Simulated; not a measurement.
# Geometry relaxation of C2H7Al (part 1 of 2)

C2H7Al, computed with RHF/def2-SVP.

The input holds or restrains some coordinates. It belongs to a series of runs on one base structure; here: pulled along the bonds that form and break, towards end B. Figures and captions count atoms from 1; the log counts them from 0 in places.

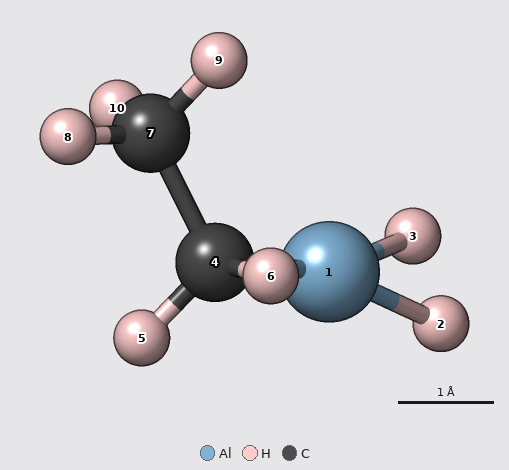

**Figure 1.** The input geometry (ball-and-stick view, seen at a tilt; atoms are numbered from 1 in the order of the input). Sticks mark near contacts. Bond lengths as drawn: Al–C 1.97 Å, Al–H 1.76 Å, C–C 1.52 Å and C–H 1.11 Å.

Results in brief:

- outcome: converged under the restraints of the input
- total energy: −8748.9405 eV
- mean-field energy: −8748.9405 eV
- largest force (length of the vector) at the end, held atoms and coordinates included: 1.534 eV/Å
- hardware: 1 thread of Arm Neoverse V2, 24 GiB of memory available, shared host
- wall time: 17 s
- peak memory: 0.13 GiB

The input:
```yaml
crystal:
  periodic: [false, false, false]
  atoms:
    - { symbol: Al, position_ang: [0.0, 0.0, 0.0] }
    - { symbol: H, position_ang: [1.2076, 0.0, 1.2804] }
    - { symbol: H, position_ang: [1.7126, 0.0, 0.4057] }
    - { symbol: C, position_ang: [-1.706, 0.0, -0.985] }
    - { symbol: H, position_ang: [-2.2662, -0.9305, -0.7558] }
    - { symbol: H, position_ang: [-2.3102, 0.8797, -0.6796] }
    - { symbol: C, position_ang: [-1.4298, 0.0696, -2.4781] }
    - { symbol: H, position_ang: [-2.3466, -0.2101, -3.0379] }
    - { symbol: H, position_ang: [-1.1306, 1.1028, -2.7518] }
    - { symbol: H, position_ang: [-0.6104, -0.6331, -2.7365] }
basis:
  gaussian: { orbitals: def2-SVP }
hamiltonian:
  xc: hf
relax:
  f_tol: 0.15
  max_steps: 25
  restrain:
    - { distance: [1, 2], at: 0.66, k: 30.0 }
    - { distance: [0, 1], at: 2.76, k: 30.0 }
    - { distance: [0, 2], at: 2.76, k: 30.0 }
output:
  orbitals: {}
```

Launched with:
```bash
dft run input.yaml --threads 1 --pin off --max-ram 2048MiB --backend cpu --events-out ev --progress --plain --runs-dir out
```

Log:
```
The last accepted step is kept in [file] (removed where the run ends without a failure and the disk answers)
Engine: dft, aarch64-unknown-linux-gnu
Functional definition: HF
  exchange = exact_x
  correlation = 0
884 factors; integrals over basis functions are off by at most 4.2e-4 eV
mean field evaluation 1: about -8739.9784 eV, gradient 3.3e1 eV
mean field evaluation 2: about -8739.9797 eV, gradient 3.3e1 eV
mean field evaluation 4: about -8743.5943 eV, gradient 3.4e0 eV
mean field evaluation 8: about -8743.4444 eV, gradient 2.0e0 eV
mean field evaluation 16: about -8745.4805 eV, gradient 7.7e-3 eV
mean field -8745.48046778 eV, -321.3904792912 hartree, gradient 1.7e-5 eV, S^2 0.000000; 0 other end points of the search recorded, 0 dependent functions left out
the calculation of the forces begins
reference -8745.48046778 eV, -321.3904792912 hartree; 16, 16 occupied and 65, 65 virtual orbitals, 884 factors
relax step   1: F+E_penalty+E_count = -8745.48046778 eV  Δ(F+E_penalty+E_count) = +0.000e0 eV  max|allowed force component| = 3.179e0 eV/Å  E_restraint = 31.83666593 eV  max|allowed force component, restraints' pulls added| = 4.672e1 eV/Å  Δτ_max = 0.0000 Å  (61 SCF iters, accepted)
  distance H 1 - H 2 = 1.0100 Å
  distance Al 0 - H 1 = 1.7600 Å
  distance Al 0 - H 2 = 1.7600 Å
these checks for a lower state are left out or cut short: starts, cluster_reference, orbital_swaps, neighbouring_geometries, increment
884 factors; integrals over basis functions are off by at most 5.5e-4 eV
mean field evaluation 32: about -8743.9033 eV, gradient 8.1e-4 eV
mean field -8743.90330457 eV, -321.3325196126 hartree, gradient 9.1e-6 eV, S^2 0.000000; 0 other end points of the search recorded, 0 dependent functions left out
[... from here on the field's lines of each further geometry are left out, up to the last ...]
relax step   2: F+E_penalty+E_count = -8743.90330457 eV  Δ(F+E_penalty+E_count) = +1.577e0 eV  max|allowed force component| = 7.759e0 eV/Å  E_restraint = 16.61055857 eV  max|allowed force component, restraints' pulls added| = 2.787e1 eV/Å  Δτ_max = 0.1952 Å  (52 SCF iters, accepted)
relax step   3: F+E_penalty+E_count = -8745.96101419 eV  Δ(F+E_penalty+E_count) = -2.058e0 eV  max|allowed force component| = 6.248e0 eV/Å  E_restraint = 5.17780858 eV  max|allowed force component, restraints' pulls added| = 1.429e1 eV/Å  Δτ_max = 0.1949 Å  (35 SCF iters, accepted)
relax step   4: F+E_penalty+E_count = -8746.19507372 eV  Δ(F+E_penalty+E_count) = -2.341e-1 eV  max|allowed force component| = 8.180e0 eV/Å  E_restraint = 0.51566506 eV  max|allowed force component, restraints' pulls added| = 6.586e0 eV/Å  Δτ_max = 0.1951 Å  (27 SCF iters, accepted)
relax step   5: F+E_penalty+E_count = -8747.79618344 eV  Δ(F+E_penalty+E_count) = -1.601e0 eV  max|allowed force component| = 2.185e0 eV/Å  E_restraint = 0.06133335 eV  max|allowed force component, restraints' pulls added| = 1.341e0 eV/Å  Δτ_max = 0.1948 Å  (28 SCF iters, accepted)
relax step   6: F+E_penalty+E_count = -8748.44050073 eV  Δ(F+E_penalty+E_count) = -6.443e-1 eV  max|allowed force component| = 1.204e0 eV/Å  E_restraint = 0.05691440 eV  max|allowed force component, restraints' pulls added| = 9.041e-1 eV/Å  Δτ_max = 0.1946 Å  (27 SCF iters, accepted)
relax step   7: F+E_penalty+E_count = -8748.53200646 eV  Δ(F+E_penalty+E_count) = -9.151e-2 eV  max|allowed force component| = 1.500e0 eV/Å  E_restraint = 0.05047659 eV  max|allowed force component, restraints' pulls added| = 3.511e-1 eV/Å  Δτ_max = 0.1602 Å  (28 SCF iters, accepted)
relax step   8: F+E_penalty+E_count = -8748.54480379 eV  Δ(F+E_penalty+E_count) = -1.280e-2 eV  max|allowed force component| = 1.586e0 eV/Å  E_restraint = 0.04593139 eV  max|allowed force component, restraints' pulls added| = 1.695e-1 eV/Å  Δτ_max = 0.0740 Å  (24 SCF iters, accepted)
relax step   9: F+E_penalty+E_count = -8748.57777223 eV  Δ(F+E_penalty+E_count) = -3.297e-2 eV  max|allowed force component| = 1.547e0 eV/Å  E_restraint = 0.05534771 eV  max|allowed force component, restraints' pulls added| = 5.009e-1 eV/Å  Δτ_max = 0.2000 Å  (28 SCF iters, accepted)
relax step  10: F+E_penalty+E_count = -8748.62531084 eV  Δ(F+E_penalty+E_count) = -4.754e-2 eV  max|allowed force component| = 1.329e0 eV/Å  E_restraint = 0.09698188 eV  max|allowed force component, restraints' pulls added| = 1.476e0 eV/Å  Δτ_max = 0.1946 Å  (29 SCF iters, accepted)
relax step  11: F+E_penalty+E_count = -8748.65019931 eV  Δ(F+E_penalty+E_count) = -2.489e-2 eV  max|allowed force component| = 1.379e0 eV/Å  E_restraint = 0.05750962 eV  max|allowed force component, restraints' pulls added| = 5.112e-1 eV/Å  Δτ_max = 0.2000 Å  (26 SCF iters, accepted)
relax step  12: F+E_penalty+E_count = -8748.69711839 eV  Δ(F+E_penalty+E_count) = -4.692e-2 eV  max|allowed force component| = 1.367e0 eV/Å  E_restraint = 0.05508734 eV  max|allowed force component, restraints' pulls added| = 4.710e-1 eV/Å  Δτ_max = 0.2000 Å  (24 SCF iters, accepted)
relax step  13: F+E_penalty+E_count = -8748.74539456 eV  Δ(F+E_penalty+E_count) = -4.828e-2 eV  max|allowed force component| = 1.435e0 eV/Å  E_restraint = 0.05095627 eV  max|allowed force component, restraints' pulls added| = 3.485e-1 eV/Å  Δτ_max = 0.2000 Å  (24 SCF iters, accepted)
relax step  14: F+E_penalty+E_count = -8748.78985124 eV  Δ(F+E_penalty+E_count) = -4.446e-2 eV  max|allowed force component| = 1.402e0 eV/Å  E_restraint = 0.04809340 eV  max|allowed force component, restraints' pulls added| = 4.333e-1 eV/Å  Δτ_max = 0.1924 Å  (23 SCF iters, accepted)
relax step  15: F+E_penalty+E_count = -8748.85603140 eV  Δ(F+E_penalty+E_count) = -6.618e-2 eV  max|allowed force component| = 1.199e0 eV/Å  E_restraint = 0.10920923 eV  max|allowed force component, restraints' pulls added| = 2.041e0 eV/Å  Δτ_max = 0.1971 Å  (24 SCF iters, accepted)
relax step  16: F+E_penalty+E_count = -8748.88114045 eV  Δ(F+E_penalty+E_count) = -2.511e-2 eV  max|allowed force component| = 1.462e0 eV/Å  E_restraint = 0.05616118 eV  max|allowed force component, restraints' pulls added| = 7.868e-1 eV/Å  Δτ_max = 0.2000 Å  (24 SCF iters, accepted)
relax step  17: F+E_penalty+E_count = -8748.91358211 eV  Δ(F+E_penalty+E_count) = -3.244e-2 eV  max|allowed force component| = 1.477e0 eV/Å  E_restraint = 0.04881991 eV  max|allowed force component, restraints' pulls added| = 4.583e-1 eV/Å  Δτ_max = 0.1999 Å  (23 SCF iters, accepted)
relax step  18: F+E_penalty+E_count = -8748.93611359 eV  Δ(F+E_penalty+E_count) = -2.253e-2 eV  max|allowed force component| = 1.460e0 eV/Å  E_restraint = 0.04405897 eV  max|allowed force component, restraints' pulls added| = 1.956e-1 eV/Å  Δτ_max = 0.1999 Å  (23 SCF iters, accepted)
the calculation of the forces begins
reference -8748.94052435 eV, -321.5176340248 hartree; 16, 16 occupied and 65, 65 virtual orbitals, 884 factors
relax step  19: F+E_penalty+E_count = -8748.94052435 eV  Δ(F+E_penalty+E_count) = -4.411e-3 eV  max|allowed force component| = 1.456e0 eV/Å  E_restraint = 0.03946451 eV  max|allowed force component, restraints' pulls added| = 6.992e-2 eV/Å  Δτ_max = 0.1707 Å  (23 SCF iters, accepted)
  distance H 1 - H 2 = 0.7110 Å
  distance Al 0 - H 1 = 2.7650 Å
  distance Al 0 - H 2 = 2.7628 Å
```

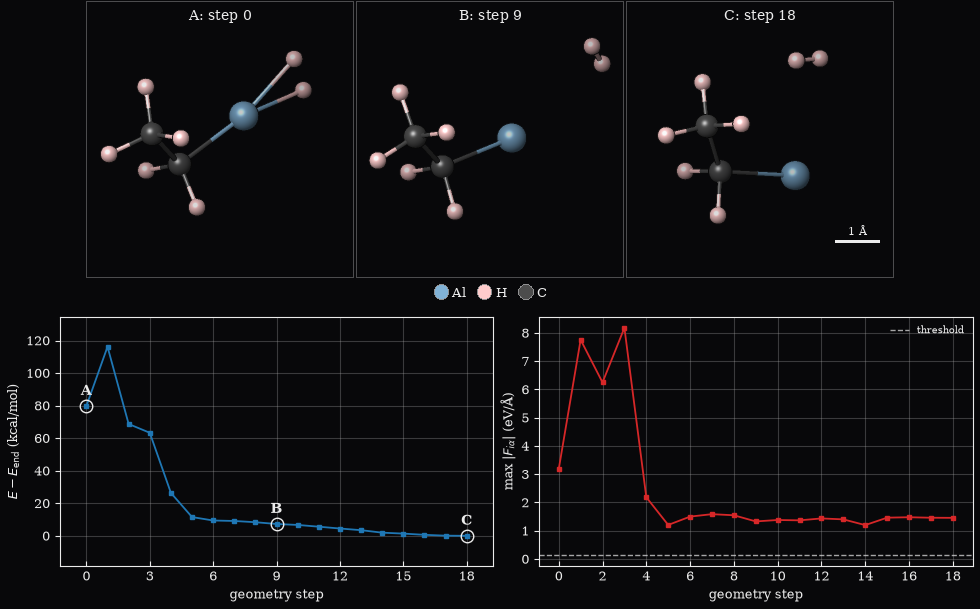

**Figure 2.** Frames of the restrained relaxation (ball-and-stick view, seen at a tilt) above the curves, on which the letters mark them (the first geometry is step 0 here and step 1 in the log).

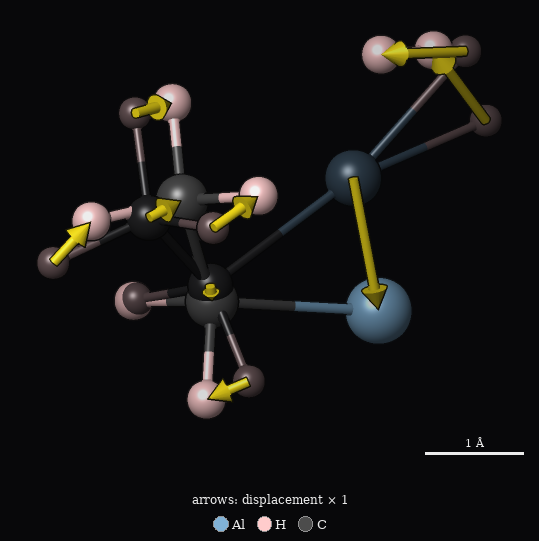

**Figure 3.** Start (faint) and end (solid) with the displacements as yellow arrows, at true length (ball-and-stick view, seen at a tilt). The two geometries are laid on each other by the best rigid fit. The energy falls by 79.8 kcal/mol in 18 geometry steps. Largest force component: 3.2 eV/Å at the start, 1.5 eV/Å at the end. The largest move after the best rigid fit is that of Al1, 1.47 Å. By element the largest moves are Al 1.47 Å, H 1.24 Å, C 0.44 Å. Among the contacts that change: Al1–H2 1.760 → 2.765 Å, Al1–H3 1.760 → 2.763 Å, H2–H3 1.010 → 0.711 Å, Al1–C4 1.970 → 2.018 Å. New bonds form: H2–H3 (1.01 → 0.71 Å). Bonds break: Al1–H2 (1.76 → 2.77 Å), Al1–H3 (1.76 → 2.76 Å). Among the angles that change: Al1–C4–C7 109.5° → 124.9°, Al1–C4–H6 109.5° → 102.3°, H5–C4–H6 109.4° → 104.2°. (Atoms are counted from 1 in the order of the input.)

```
884 factors; integrals over basis functions are off by at most 3.4e-4 eV
mean field -8748.94052435 eV, -321.5176340248 hartree, gradient 2.8e-5 eV, S^2 0.000000; 1 other end points of the search recorded, 0 dependent functions left out
the calculation of the forces begins
reference -8748.94052435 eV, -321.5176340248 hartree; 16, 16 occupied and 65, 65 virtual orbitals, 884 factors
Total energy: -8748.94052435 eV, -321.5176340248 hartree
Atom 0 at    -1.126635     0.362545     0.956637 Å, force    -0.225862     0.047690     0.085437 eV/Å
Atom 1 at     1.494992    -0.079118     0.196781 Å, force     0.707001     0.013168     1.356506 eV/Å
Atom 2 at     1.206258    -0.089006    -0.452845 Å, force    -0.480750    -0.059824    -1.455681 eV/Å
Atom 3 at    -1.852377    -0.029075    -0.885448 Å, force     0.002640    -0.012551     0.019920 eV/Å
Atom 4 at    -2.275828    -1.044091    -0.822083 Å, force    -0.018158    -0.007424     0.011047 eV/Å
Atom 5 at    -2.736239     0.629496    -0.934021 Å, force    -0.003508    -0.003843     0.013439 eV/Å
Atom 6 at    -1.056415     0.106208    -2.189807 Å, force    -0.012809     0.017869    -0.007742 eV/Å
```
